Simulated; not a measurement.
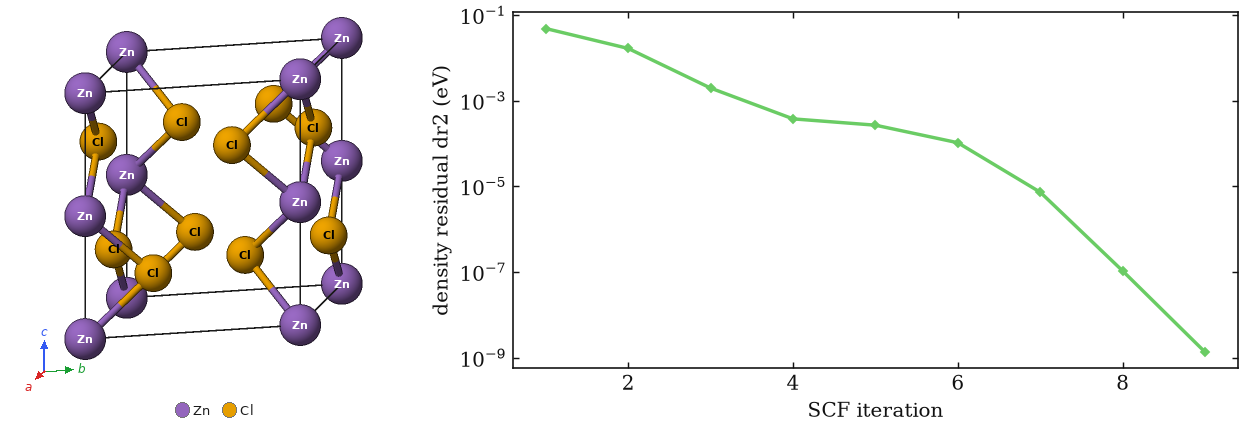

Beside the plot: the structure in its conventional cell.

The plot shows the SCF iterations of a calculation: density residual dr2. The starting density is a sum of atomic densities corrected by a trained network.

ZnCl3 (8 atoms in the cell), run with an electronic-structure code.

```
crystal:
  lattice:
    - [5.8668705452, 0.0, 0.0]
    - [-2.9334352726, 5.0808589329, 0.0]
    - [0.0, 0.0, 6.4331600173]
  atoms:
    - { symbol: Zn, position: [0.0, 0.0, 0.0] }
    - { symbol: Zn, position: [0.0, 0.0, 0.5] }
    - { symbol: Cl, position: [0.3171989578, 0.0, 0.25] }
    - { symbol: Cl, position: [0.3171989578, 0.3171989578, 0.75] }
    - { symbol: Cl, position: [0.0, 0.3171989578, 0.25] }
    - { symbol: Cl, position: [0.6828010422, 0.0, 0.75] }
    - { symbol: Cl, position: [0.6828010422, 0.6828010422, 0.25] }
    - { symbol: Cl, position: [0.0, 0.6828010422, 0.75] }
basis:
  ecutwfc: 420
kpoints:
  mp_grid: { grid: [1, 1, 1] }
hamiltonian:
  xc: pbe
scf:
  occupations: { method: gaussian, width: 0.1 }
  max_iter: 80
output:
  forces: true
  eigenvalues: true
  stress: true
```

Command:
```bash
dft run input.yaml --threads 1 --pin off --max-ram 2560MiB --backend cpu --events-out ev --progress --plain --runs-dir out
```

How did this run end?

Answer. It converged, after 9 iterations. The residual falls at every step.

What is the residual at the start and at the end?

Answer. It starts near 0.05 and ends near 10⁻⁹ eV.

Is anything amiss with this input?

Answer. The input holds a fault (one k-point for a small cell). The SCF closed all the same, which doesn't make the results meaningful for the real system.

The run behind this (8 atoms in its input) needed 2.5 s of wall time on one thread of AMD EPYC 7R43 (Zen 3), with a peak memory of 0.36 GiB. The host was shared with other jobs. The program was a development build.
